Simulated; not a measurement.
# Glassy 76SiO₂-18Al₂O₃-5BaO (mol %): density of states

Glassy 76SiO₂-18Al₂O₃-5BaO (mol %). The cell has 252 atoms. It was melted and quenched with a classical force field, then relaxed with the functional used here. A PBE calculation by the program (a plane-wave cutoff of 420 eV and the Γ point alone). The curves show what each element contributes.

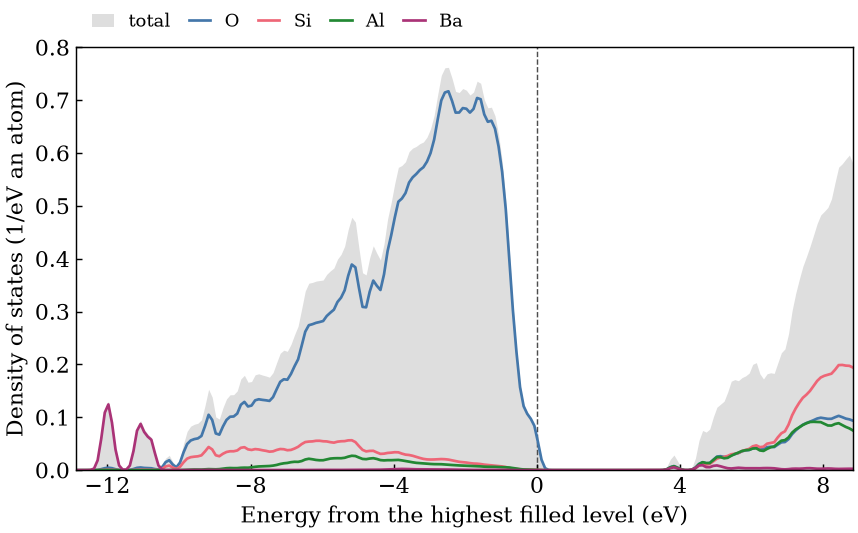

The gap between the highest filled and the lowest empty level is 3.8 eV. Only the Γ point was run; other k-points may narrow this a little. The uppermost 1.5 eV of filled states are almost all O p. Above the gap the curves fall short of the total, since atomic orbitals describe the empty states only in part. The lone peak at 3.8 eV is a single level: the Γ point catches only the bottom of that band, and more k-points would fill the empty stretch above it. Gaps from PBE are as a rule too small. This cell is one sample of the disorder; single levels at the edges of the gap, and with them its width, differ from sample to sample.

Run time: 84 s on 16 threads of Arm Neoverse V1, shared host (SCF and DOS, PBE, Ba2Al14Si29O81, 252 atoms, k-mesh 1×1×1, cutoff 420 eV).
